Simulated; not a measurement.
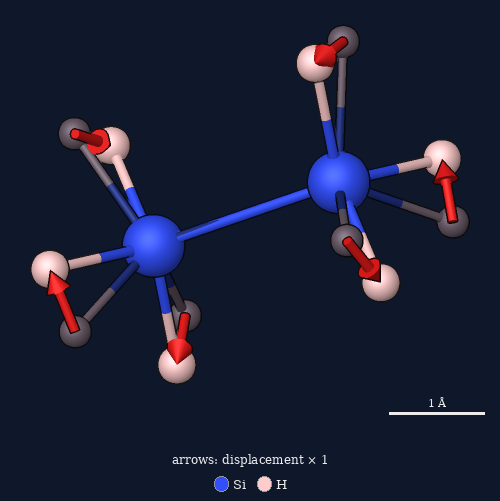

A relaxation of Si2H6. The starting structure is drawn faded, the final one solid; red arrows show the displacements, at their true length. The two geometries are superimposed by the best rigid fit.

The picture is a ball-and-stick view, seen at a tilt.

These are results of an electronic-structure code, RKS PBE0-D4/def2-TZVP, not measurements. (force threshold 0.005 eV/Å; at most 200 steps)

> Which element moves most?

Hydrogen: up to 0.72 Å, against 0.01 Å for silicon.

> What happened in the run?

The largest moves after the best rigid fit, 0.72 Å, are those of H atoms. Largest moves by element: H 0.72 Å, Si 0.01 Å. Among the contacts that change: Si–Si 2.345 → 2.338 Å. Among other motions, groups turn about Si–Si by about 60°. Over 14 accepted moves (16 points after the start) the energy falls by 0.046 eV. The largest force component goes from 0.17 to 0.003 eV/Å. The line search rejected the trial steps at points 4, 7 of the run, counted from 0. The forces were under the threshold at step 13 (counted from 0), but the run went on from there.

Time and hardware: the PBE0-D4/def2-TZVP relaxation behind this (8 atoms in its input) took 7.5 s on 8 threads of Arm Neoverse V1. Launch command: `dft run in.yaml --threads 8 --pin off --events-out ev --progress --plain --max-ram 19148MiB`. The host was shared with other jobs. The program was a development build.
